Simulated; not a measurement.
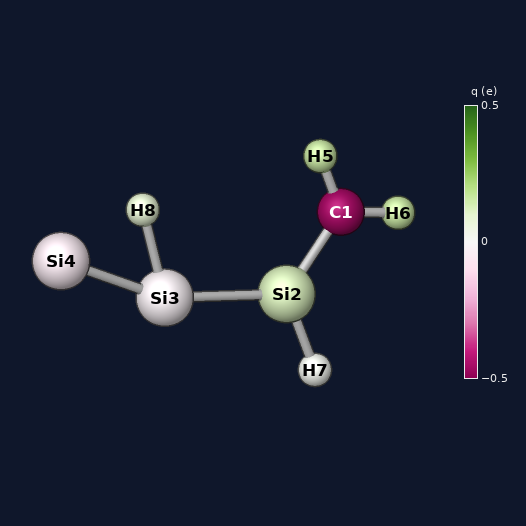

Atoms are coloured by their Mulliken charges. The computed structure is the end point of a PBE0-D4/def2-TZVP optimisation. No frequency run is at hand to confirm it as a minimum. Level of theory: RKS PBE0-D4/def2-TZVP.

Which atom carries the highest charge (most positive or least negative)?

Answer. H6 (0.16 e).

And the lowest?

Answer. C1 (−0.46 e).

List the Mulliken charges.

```tsv
atom	value (e)
C1	−0.46
Si2	0.12
Si3	−0.03
Si4	−0.05
H5	0.15
H6	0.16
H7	0.02
H8	0.08
```

Mulliken values depend strongly on the basis set and can even reverse the polarity of a bond.

Cost: a run of the PBE0-D4/def2-TZVP calculation behind this (8 atoms in its input) needed 78 s (wall time) on 2 threads of Intel Xeon Platinum 8259CL. The host was shared, so the time is rough. The program was a development build.
